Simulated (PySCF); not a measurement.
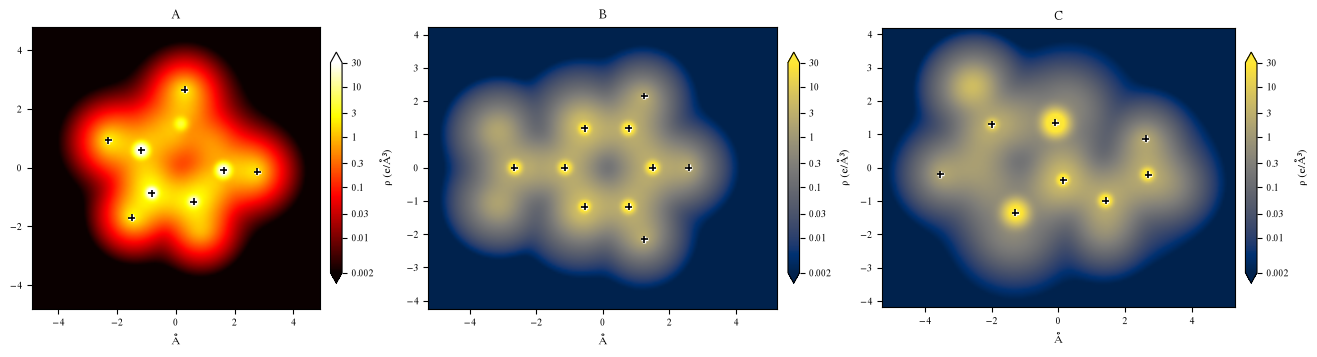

The total electron density of 3 systems, each on a plane through atoms (crosses mark nuclei in the plane).

Theory: PySCF, PBE0/pcSseg-1, SCF density, gas phase, non-relativistic.

System 1: C5H12FNSi2 (SMILES F[C@H]1C[SiH2]N(C2CC2)[SiH2]1), the plane of atoms C6, N5 and Si9. Geometry: GFN2-xTB.

```tsv
atom	x (Å)	y (Å)	z (Å)
F	3.4307	0.7835	0.7602
C	2.3819	0.6084	-0.1426
C	2.3360	-0.8362	-0.6193
Si	0.5842	-1.1903	-1.2527
N	-0.2643	0.0118	-0.3138
C	-1.6869	-0.0277	-0.2584
C	-2.3895	-0.5415	0.9657
C	-2.4742	0.9110	0.5964
Si	0.7027	1.0831	0.6466
H	2.6253	1.2752	-0.9768
H	3.1105	-1.0368	-1.3587
H	2.5494	-1.4769	0.2376
H	0.1198	-2.5429	-0.9295
H	0.3979	-0.9157	-2.6837
H	-2.1227	-0.3006	-1.2138
H	-3.2637	-1.1622	0.8439
H	-1.7739	-0.8030	1.8117
H	-3.4082	1.2904	0.2098
H	-1.9362	1.6150	1.2093
H	0.3769	2.4878	0.3848
H	0.6955	0.7844	2.0826
```

System 2: C5H3F3N2 (SMILES FC(F)(F)c1ncccn1), the plane of atoms C2, C5 and N6. Geometry: GFN2-xTB.

```xyz
13

F     2.7093    1.0685   -0.5184
C     2.1742   -0.0036    0.0711
F     2.7058   -1.0798   -0.5141
F     2.6011   -0.0017    1.3446
C     0.6588   -0.0012    0.0044
N     0.0722    1.1804   -0.0098
C    -1.2506    1.1819   -0.0484
C    -1.9842    0.0034   -0.0709
C    -1.2548   -1.1777   -0.0465
N     0.0680   -1.1808   -0.0078
H    -1.7179    2.1571   -0.0610
H    -3.0608    0.0053   -0.1037
H    -1.7255   -2.1512   -0.0573
```

System 3: C3H10B4, the plane of atoms B2, C1 and H7. Geometry: GFN2-xTB.

```xyz
17

C    -1.1250   -0.9807   -0.3904
B    -1.6469    0.2002    0.3854
B     0.3453    0.7068   -1.6580
B    -0.6919    1.5232    0.0889
B     0.1945   -0.2426    0.3279
C     0.0219   -0.7006   -1.2763
H    -1.4255   -2.0163   -0.2924
H    -2.5052    0.0641    1.1761
H     1.3153    1.0854   -2.1897
H     0.4881    1.3729    0.4001
C     1.2841   -0.7918    1.3477
H     1.3145   -1.8803    1.3356
H     1.0706   -0.4958    2.3739
H     2.2932   -0.4477    1.1211
H     0.5447   -1.5625   -1.6769
H    -0.9403    2.6472    0.3278
H    -0.5374    1.5186   -1.4009
```

Match each panel to its system.

Answer. Panel A is system 3, C3H10B4: the plane holds C, B and H. C–C (1.48 Å): the density is about 1.7 e/Å³ at the midpoint. Panel B is system 2, C5H3F3N2: the plane holds C, N and H. C–N (1.32 Å): ρ is about 2.5 e/Å³ halfway. Panel C is system 1, C5H12FNSi2: the plane holds C, Si, N and H. C–N (1.42 Å): ρ is about 2 e/Å³ halfway.

Cost: 3 timed runs behind this (PBE0/pcSseg-1 NMR shielding; inputs of 13 to 21 atoms) needed 24 s to 1.7 min of wall time each, on one thread of various Arm Neoverse and Intel Xeon processors. The hosts were shared with other jobs, which can slow a run.
